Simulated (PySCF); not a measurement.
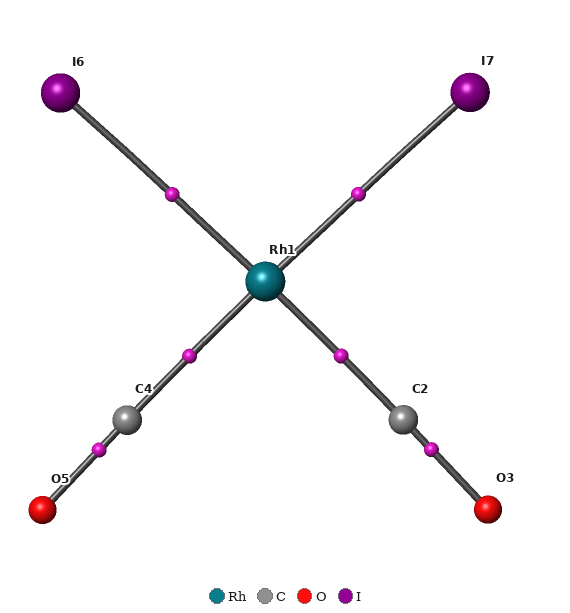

Cis-[Rh(CO)2I2]- (C2I2O2Rh, charge −1). Molecular graph of the electron density (QTAIM): bond paths, bond critical points (magenta), ring points (cyan, if any); weak paths are dashed.

PySCF calculation, ωB97X/def2-SVPD, gas phase; geometry: GFN2-xTB. Core potentials replace the inner electrons of I and Rh; spin–orbit coupling isn't included. This is a single-reference result, which may miss multireference character in this system. No frequency check shows the geometry to be a minimum. GFN2-xTB bond lengths at metals and heavier atoms can be off by up to 0.1 Å and shapes distorted, which carries into these values.

Input

```python
import numpy as np
from pyscf import gto, scf, dft
from pyscf.scf import atom_ks, atom_hf
from scipy.linalg import block_diag

def solve(mol, dm0=None, hcore=None):
    mf = (dft.UKS if mol.spin else dft.RKS)(mol, xc='wb97x')
    mf.grids.level = 3
    mf = mf.density_fit(auxbasis='def2-universal-jkfit')
    mf.conv_tol, mf.max_cycle = 1e-8, 80
    if hcore is not None:
        mf.get_hcore = lambda *args: hcore
    mf.kernel(dm0)
    if not mf.converged:
        mf = mf.newton().run(mf.mo_coeff, mf.mo_occ, max_cycle=30)
    assert mf.converged, 'SCF not converged'
    return mf

mol = gto.M(atom='''
Rh    -0.00048     0.76858    -0.00007
C     -1.29272     2.06385    -0.01354
O     -2.08496     2.90359    -0.02729
C      1.29252     2.06414     0.01363
O      2.08457     2.90406     0.02740
I      1.91862    -0.99804    -0.00551
I     -1.91813    -0.99847     0.00554
''', basis='def2-svpd', ecp={'I': 'def2-svpd', 'Rh': 'def2-svpd'}, charge=-1, spin=0, verbose=4)
mf = solve(mol)
mf.analyze()
# spherically averaged free atoms, for the promolecule
atom_ks.AtomSphAverageRKS.init_guess_by_vsap = lambda self, mol=None: self.init_guess_by_minao(mol)  # core potentials
atm = atom_ks.get_atm_nrks(mol, xc='wb97x')
pro = block_diag(*[(atm[a[0]][2] * atm[a[0]][3]) @ atm[a[0]][2].T for a in mol._atom])
np.savez('result.npz', e=mf.e_tot, c=mf.mo_coeff, occ=mf.mo_occ, eps=mf.mo_energy, pro=pro, dip=mf.dip_moment(verbose=0), s2=mf.spin_square()[0])
```

Command:

```sh
OMP_NUM_THREADS=1 python input.py
```

The run took 54 s on 1 thread of Intel(R) Xeon(R) Processor (shared host), peak memory 0.86 GiB.

Partitions, critical points and surface values were worked out afterwards from this run's density.

How many critical points of each kind are there, and does the count close?

Answer. 7 nuclei, 6 bond, 0 ring and 0 cage critical points: 7 − 6 + 0 − 0 = 1, as the Poincaré–Hopf relation requires.

Give the properties at the bond critical points.

Answer.
```tsv
bond	length (Å)	ρ (a.u.)	∇²ρ (a.u.)	ε	H (a.u.)
C2–O3 (2 alike)	1.155	0.460	+0.80	0.00	−0.821
Rh1–C2 (2 alike)	1.830	0.176	+0.47	0.02	−0.097
Rh1–I7 (2 alike)	2.608	0.068	+0.12	0.15	−0.018
```

What kind of interaction is C2–O3?

Answer. Polar or intermediate (positive Laplacian, negative energy density H): ρ = 0.460, ∇²ρ = +0.80, H = −0.821 a.u.
